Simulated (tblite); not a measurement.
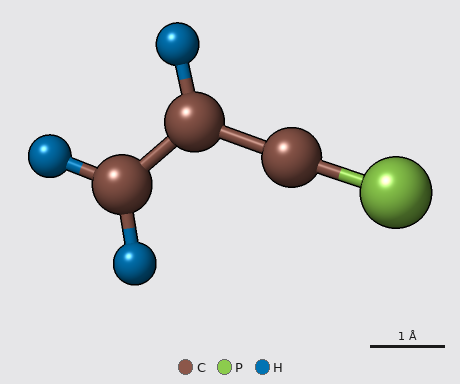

This is the input geometry for a relaxation of C$_{3}$H$_{3}$P. Style: ball-and-stick. Shown at a tilt.

Method: GFN2-xTB geometry optimisation, gas phase in tblite.

```xyz
7

C    -1.0165   -0.3853   -0.0209
C    -0.0315    0.5197    0.0124
C     1.3608    0.1052    0.0068
P     2.8463   -0.3016   -0.0232
H    -2.0485   -0.0483    0.0029
H    -0.7961   -1.4556   -0.0726
H    -0.3111    1.5709    0.0674
```

**Where does the relaxation end?**

H7 moves most after the best rigid fit: 0.089 Å. Largest moves by element: H 0.089 Å, P 0.043 Å, C 0.043 Å. Near-neighbour distances that change, for instance: C2–C3 1.453 → 1.395 Å, C3–P4 1.540 → 1.559 Å, C1–H5 1.086 → 1.076 Å. Bond angles that change, for instance: C3–C2–H7 121.4° → 115.7°, C1–C2–C3 120.8° → 123.8°, H5–C1–H6 119.7° → 117.0°. Over 26 geometry steps the energy falls by 2.51 kcal/mol.

Final geometry:

```xyz
7

C    -1.0242   -0.3893   -0.0201
C    -0.0204    0.4897    0.0191
C     1.3271    0.1305    0.0005
P     2.8369   -0.2593   -0.0208
H    -2.0524   -0.0722   -0.0044
H    -0.8398   -1.4495   -0.0691
H    -0.2238    1.5550    0.0676
```

The end point in the same view:

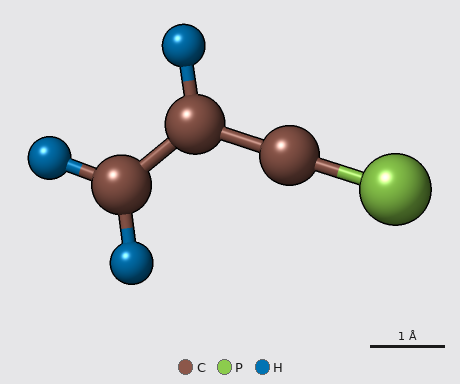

The GFN2-xTB geometry optimisation behind this (7 atoms in its input) took 0.08 s of wall time on one thread of AMD EPYC 7B13, with a peak memory of 0.18 GiB. The host was shared with other jobs.
